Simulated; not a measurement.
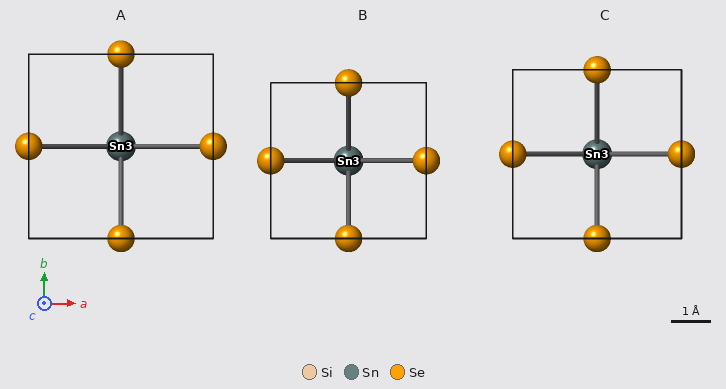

3 geometries from one relaxation of solid Si2SnSe2 (a generated structure, set up in P4mm) (coarse preliminary run), in shuffled order. Style: ball-and-stick. Shown: the cell of the calculation, along the c axis.

Theory: DFT PBE, scalar-relativistic, plane waves, PAW. (plane-wave cutoff 420 eV; k-point mesh 4 × 4 × 4; occupations gaussian; smearing width 0.1 eV; no spin polarisation; cell and atoms relaxed; force threshold 0.04 eV/Å; at most 70 steps)

**Put them in the order of the run, from the start to the converged end.**

B, C, A. They are steps 0, 2, 9, at +6.999 eV per cell of the calculation, +0.953 eV per cell of the calculation relative to the last. Over 7 accepted moves (9 points after the start) the energy falls by 6.999 eV per cell of the calculation. The largest force component goes from 6.8 to 0.028 eV/Å. The pressure goes from 64.53 to 0.24 GPa. The SCF was repeated twice at an unchanged geometry on a basis and grid sized afresh for the cell, which shifted the energy by 70.0 meV per cell of the calculation at most. The Sn atom moves most relative to the cell: 0.32 Å along +c. Largest moves by element: Sn 0.32 Å, Se 0.23 Å, Si 0.07 Å. Cell: a = b 3.992 → 4.732 Å (+18.5 %), c 5.029 → 5.738 Å (+14.1 %). Volume +60.3 %. Near-neighbour distances that change, for instance: Se–Sn 2.320 → 3.032 Å, Se–Si 2.794 → 3.485 Å, Se–Se 2.823 → 3.346 Å, Si–Si 2.823 → 3.346 Å. Among the angles between lasting bonds that change: Sn–Se–Sn 118.7° → 102.6°, Sn–Si–Sn 102.2° → 112.3°, Si–Se–Sn 120.7° → 128.7°. The space group stays P4mm (No. 99).

Limits of the set-up: the k-point mesh is coarse for a cell with partly filled bands.

Run time: the PBE cell relaxation behind this (5 atoms in its input) took 39 s on one thread of Intel Xeon Platinum 8488C (Sapphire Rapids), with a peak memory of 0.46 GiB. Command: `dft run input.yaml --threads 1 --pin off --max-ram 2560MiB --backend cpu --events-out ev --progress --plain --runs-dir out`. The host was shared with other jobs. The program was a development build.
